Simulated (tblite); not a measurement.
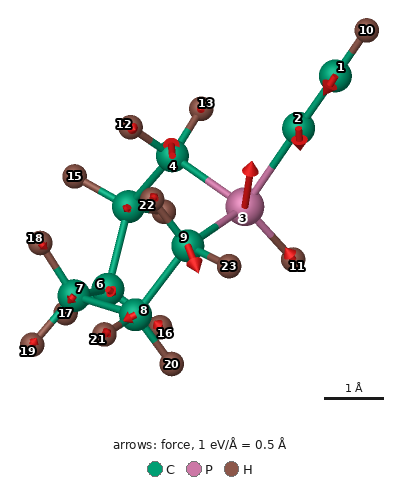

Starting geometry of C₈H₁₄P (charge +1) with the computed forces as red arrows. The picture is a ball-and-stick view, seen from a free direction.

Computed with tblite 0.8.0, GFN2-xTB geometry optimisation, gas phase. 

### Is this structure relaxed? If not, where do the atoms go?

It isn't relaxed: the largest force vector, on the P atom, is 2.08 eV/Å. The final displacements have little in common with the starting forces (cosine between the two patterns 0.27). Over 61 geometry steps the energy falls by 0.341 eV. The atom that moves furthest after the best rigid fit is an H atom (0.35 Å). By element the largest moves are H 0.35 Å, P 0.19 Å, C 0.14 Å. Some distances before and after: C–P 1.815 → 1.742 Å, H–P 1.404 → 1.379 Å, C–P 1.790 → 1.815 Å, C–H 1.108 → 1.097 Å. Among the angles between lasting bonds that change: C–P–C 102.1° → 112.6°, C–P–H 113.4° → 105.0°, C–P–H 117.1° → 111.9°. The run took 0.53 s on 1 thread of Arm Neoverse V1, on a shared host.
